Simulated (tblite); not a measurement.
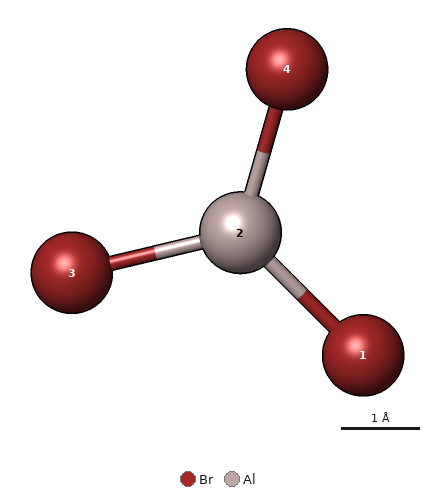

Fig. 1: The input geometry (ball-and-stick view, seen at a tilt; atoms are numbered from 1 in the order of the input). Sticks mark near contacts. Bond lengths as drawn: Al–Br 2.24 to 2.25 Å.

**Run report: AlBr$_{3}$, frequency calculation**

The run: frequency calculation of AlBr$_{3}$ (aluminum bromide), SMILES [Br][Al]([Br])[Br]. Method and program: GFN2-xTB harmonic vibrations, gas phase (tblite 0.8.0).

**Input**
```
{"job": {"kind": "ir", "xc": "GFN2-xTB", "basis": "xTB"}, "charge": 0, "multiplicity": 1}
Br    -1.834475    -1.284346    -0.008777
Al     0.006699    -0.000145    -0.012169
Br     2.044746    -0.941843    -0.002033
Br    -0.196502     2.235880    -0.022730
```

The first line tells a small driver script what to run in tblite; the rest is the geometry in Å.

Run as:
```bash
OMP_NUM_THREADS=1 python <driver script> task.json out
```

**Output**
```
mode    cm-1     km/mol
  1      74.0     10.46
  2      74.4     10.39
  3     168.7     39.20
  4     242.3      0.00
  5     545.5     66.43
  6     547.3     65.85
ZPE 9.882  H(298)-E 27.841  G(298)-E -75.025 kJ/mol  S 345.01 J/(mol K)
```

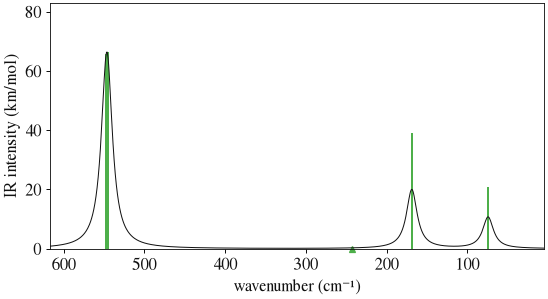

Fig. 2: Harmonic infrared spectrum, unscaled: sticks (degenerate modes added up, dark ones marked on the axis) with a Lorentzian envelope of 16 cm⁻¹ full width, scaled to the tallest stick. 6 modes from 74 to 547 cm⁻¹, none imaginary. The strongest line is at 546 cm⁻¹ (66 km/mol). All modes, in cm⁻¹ (km/mol): 74 (10.5), 74 (10.4), 169 (39), 242 (0.0), 546 (66), 547 (66).

**Summary**

| quantity | value |
| --- | --- |
| outcome | converged |
| total energy | −367.7586 eV |
| zero-point energy | 2.3620 kcal/mol |
| hardware | 1 CPU thread, shared host |
| peak memory | 0.19 GiB |

The GFN2-xTB harmonic vibrations run behind this (4 atoms in its input) took 0.2 s on one thread of Arm Neoverse N1. The machine was shared with other jobs.
